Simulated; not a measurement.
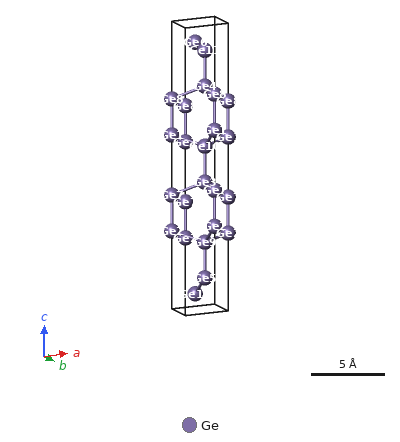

Figure 1. The structure as given in the input (ball-and-stick view of the cell of the calculation, seen at an oblique angle; atoms are numbered from 1 in the order of the input). Near neighbours in the crystal (not all of them lie inside the picture): Ge has 4 Ge at 2.49 to 2.51 Å.

Ge: single-point calculation

The run: single-point calculation of Ge (P-6m2, 12 atoms in the cell). Method and program: DFT, pbe96, plane waves, PAW.

The structure was made by a generator, so it may or may not be a known phase.

### Input
```yaml
crystal:
  lattice:
    - [4.0632249088, -2.89e-08, 0.0]
    - [-2.0316124294, 3.5188560068, 0.0]
    - [0.0, 0.0, 20.0349342]
  atoms:
    - { symbol: Ge, position: [0.0, 0.0, 0.604434] }
    - { symbol: Ge, position: [0.0, 0.0, 0.270342] }
    - { symbol: Ge, position: [0.6666666667, 0.3333333333, 0.437482] }
    - { symbol: Ge, position: [0.6666666667, 0.3333333333, 0.771422] }
    - { symbol: Ge, position: [0.6666666667, 0.3333333333, 0.104477] }
    - { symbol: Ge, position: [0.3333333333, 0.6666666667, 0.937302] }
    - { symbol: Ge, position: [0.0, 0.0, 0.395566] }
    - { symbol: Ge, position: [0.0, 0.0, 0.729658] }
    - { symbol: Ge, position: [0.6666666667, 0.3333333333, 0.228578] }
    - { symbol: Ge, position: [0.6666666667, 0.3333333333, 0.562518] }
    - { symbol: Ge, position: [0.6666666667, 0.3333333333, 0.895523] }
    - { symbol: Ge, position: [0.3333333333, 0.6666666667, 0.062698] }
basis:
  ecutwfc: 420
kpoints:
  mp_grid: { grid: [12, 12, 2] }
hamiltonian:
  xc: pbe96
scf:
  occupations: { method: gaussian, width: 0.01 }
  max_iter: 75
output:
  forces: true
  eigenvalues: true
  stress: true
```

Launched with:
```bash
dft run input.yaml --threads 4 --pin off --max-ram 8192MiB --backend cpu --events-out ev --progress --plain --runs-dir out
```

### The program's output
```
Error: YAML parse error: error: line 24 column 7: hamiltonian.xc: unknown variant `pbe96`, expected one of `lda`, `lda-pw`, `pw92`, `pbe`, `pbesol`, `rpbe`, `revpbe`, `blyp`, `pbe0`, `revpbe0`, `b3lyp`, `b3lyp5`, `hse06`, `wpbeh`, `hiss`, `lc_wpbe`, `cam_b3lyp`, `hf`, `r2scan`, `r2scanh`, `r2scan0`, `r2scan50`
  --> <input>:24:7
   |
22 |   mp_grid: { grid: [12, 12, 2] }
23 | hamiltonian:
24 |   xc: pbe96
   |       ^ hamiltonian.xc: unknown variant `pbe96`, expected one of `lda`, `lda-pw`, `pw92`, `pbe`, `pbesol`, `rpbe`, `revpbe`, `blyp`, `pbe0`, `revpbe0`, `b3lyp`, `b3lyp5`, `hse06`, `wpbeh`, `hiss`, `lc_wpbe`, `cam_b3lyp`, `hf`, `r2scan`, `r2scanh`, `r2scan0`, `r2scan50`
25 | scf:
26 |   occupations: { method: gaussian, width: 0.01 }
   |
```

### Outcome

```csv
quantity,value
outcome,refused by the program
space group (tolerance 0.01 Å),P-6m2 (187)
hardware,"4 threads of Intel Xeon (Granite Rapids), 32 GiB of memory available, shared host"
```

A setting was made wrong on purpose: an unknown functional (`hamiltonian.xc`). The program refused the input: “YAML parse error: error: line 24 column 7: hamiltonian.xc: unknown variant `pbe96`, expected one of `lda`, `lda-pw`, `pw92`, `pbe`, `pbesol`, `rpbe`, `revpbe`, `blyp`, `pbe0`, `revpbe0`, `b3lyp`, `b3lyp5`, `hse06`, `wpbeh`, `hiss`, `lc_wpbe`, `cam_b3lyp`, `hf`, `r2scan`, `r2scanh`, `r2scan0`, `r2scan50` --> …”

Cost: the run behind this (12 atoms in its input) lasted 0.02 s of wall time on 4 threads of Intel Xeon 6975P-C (Granite Rapids). The machine was shared with other jobs. The program was a development build.
